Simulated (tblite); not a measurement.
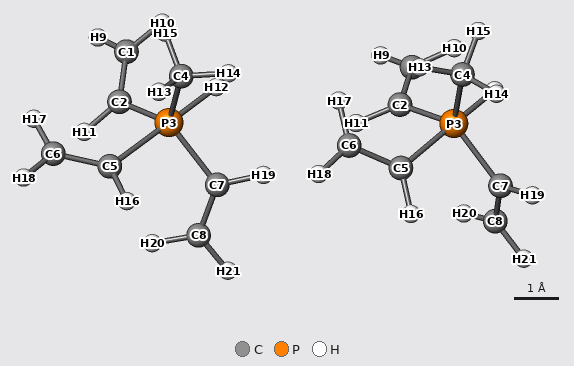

Two geometries of C$_{7}$H$_{13}$P, drawn at one scale. One is the start of a relaxation, the other its converged end. The picture is a ball-and-stick view, seen from a free direction.

Method: tblite 0.8.0, GFN2-xTB geometry optimisation, gas phase. 

Q: Which of the two is the end point?

A: The left one is the relaxed one. After 184 geometry steps the energy has fallen by 17.2 kcal/mol. The atom that moves furthest after the best rigid fit is H20 (1.36 Å). By element the largest moves are H 1.36 Å, C 0.55 Å, P 0.08 Å. Some distances before and after: P3–C5 1.787 → 1.906 Å, P3–H12 1.408 → 1.508 Å, C2–P3 1.777 → 1.829 Å, P3–C7 1.777 → 1.810 Å. Among the angles between lasting bonds that change: P3–C5–C6 120.0° → 127.2°, P3–C7–H19 121.7° → 114.5°, H17–C6–H18 122.4° → 115.5°. Groups turn about P3–C7 by about 45°, P3–C4 by about 45°, C2–P3 by about 25°.

Cost: the GFN2-xTB geometry optimisation behind this (21 atoms in its input) took 1.5 s of wall time on one thread of Intel Xeon Platinum 8488C, with a peak memory of 0.18 GiB. The host was shared with other jobs.
